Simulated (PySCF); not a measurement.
## Electronic structure of CH7FGeN2 in real space

Input file:

```
{"job": {"kind": "uv", "xc": "CAM-B3LYP", "basis": "def2-SVPD", "nstates": 8, "ntriplets": 3}, "charge": 0, "multiplicity": 1}
C     -1.703500    -0.272841     0.301660
N     -0.779973     0.034996    -0.779358
Ge     0.936619     0.496053    -0.525322
N      1.644505    -0.596499     0.716701
F      1.150340     2.058529     0.276841
H     -1.135794    -0.702827     1.124286
H     -2.441158    -1.003421    -0.037951
H     -2.229386     0.611700     0.672601
H     -1.254768     0.474470    -1.554843
H      1.579498     0.736312    -1.863826
H      2.485427    -0.267127     1.168415
H      1.749389    -1.570030     0.474770
```

Launched as:

```sh
OMP_NUM_THREADS=1 python probes_run.py task.json out
```

Geometry: GFN2-xTB.

Method: CAM-B3LYP/def2-SVPD, SCF density, gas phase (PySCF 2.14.0).

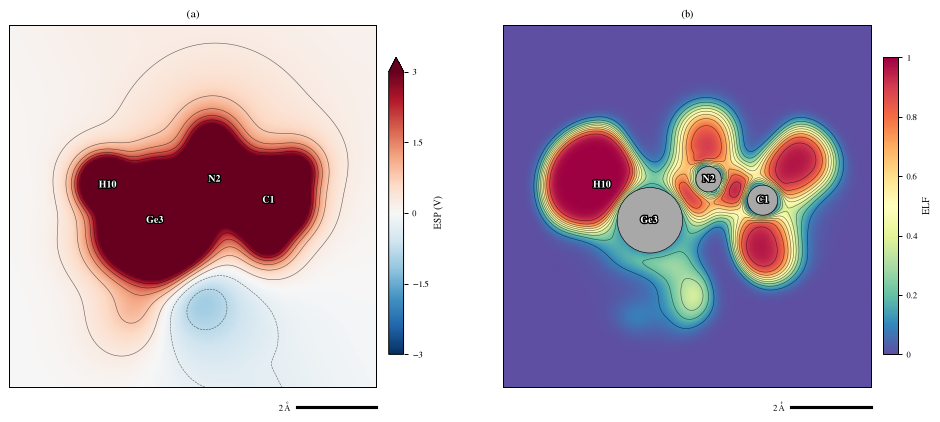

Figure 1. (a) electrostatic potential; (b) ELF on the plane of atoms N2, Ge3 and H10. Grey discs cover the atomic cores in the ELF map.

Interpret the plot.

- The section cuts through C, N, Ge and H sites.
- C–N (1.45 Å): the ELF peaks at about 0.95 between the atoms; a shared electron pair.
- Ge–N (1.80 Å): the ELF peaks at about 0.90 in the valence shell of N, 0.6 Å from its nucleus, and is about 0.45 at the midpoint.
- Ge–H (1.50 Å): the ELF climbs to about 1 towards the hydrogen.
- In this plane, outside the dense part of the molecule, the potential is most negative (−1.0 V) near N4, which lies off the plane.

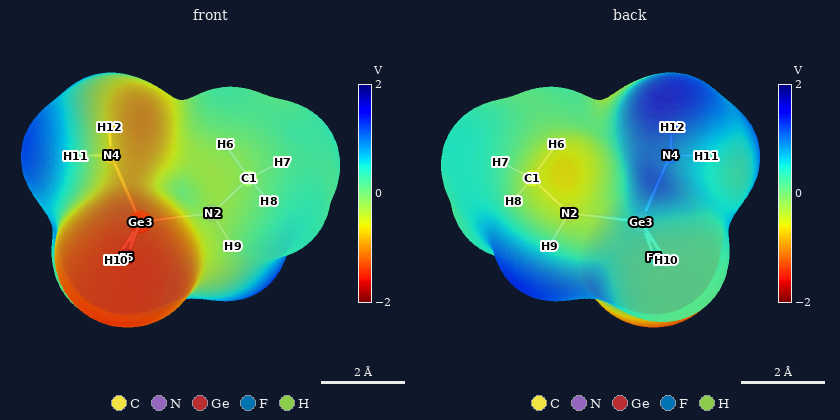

Figure 2. The electrostatic potential painted on the density surface at 0.001 e/bohr³, seen from the front and from behind; the colour scale runs from red (negative) to blue (positive).

Where is the surface potential most negative and most positive?

The most negative region (about −1.5 V, or −35 kcal/mol for a unit charge) lies over F5, the most positive (about +1.4 V, or +32 kcal/mol for a unit charge) over H12.

Timing: the TDDFT CAM-B3LYP/def2-SVPD run behind this (12 atoms in its input) took 46 s of wall time on one thread of Arm Neoverse V1, with a peak memory of 0.82 GiB. The host was shared with other jobs.
